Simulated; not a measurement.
# Layer-resolved density of states of P/W(110)

The density of states of P/W(110), projected onto the atoms of each layer (PBE, 6 × 6 k-points in the plane). Symbols along the top name the layers, the dashed line is the Fermi level. The brightest or darkest 1 % of values share one colour.

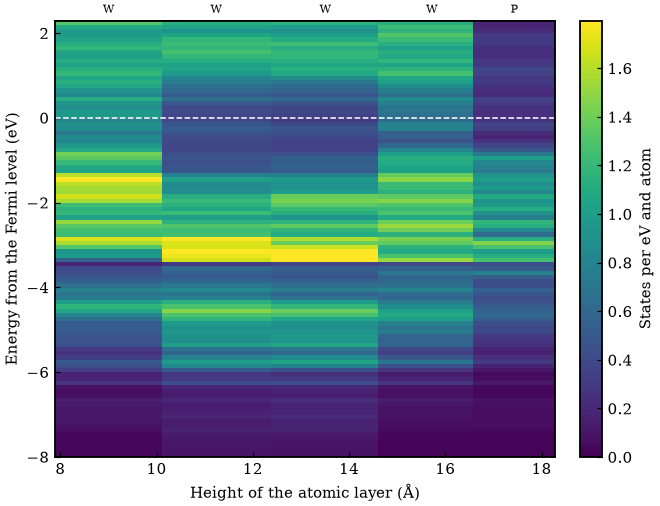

Within 1 eV of the Fermi level the W layer at 9.0 Å has the most states, 0.98 per eV and atom, and the P layer at 17.4 Å (one atom a cell, where full layers have four) the fewest, 0.34. There is one P atom to 28.2 Å² of surface. P sits on the upper face alone, in hollows; whether it would rather sit elsewhere isn't told here. The lower face is bare. Only some of the empty bands were computed, so the map stops below the last of them and may lack states near its top. Spin–orbit coupling is left out.

Run time: 6 min on 4 threads of Arm Neoverse V1, shared host (relaxation of atoms and DOS, PBE, PW16, 17 atoms, k-mesh 6×6×1, cutoff 420 eV).
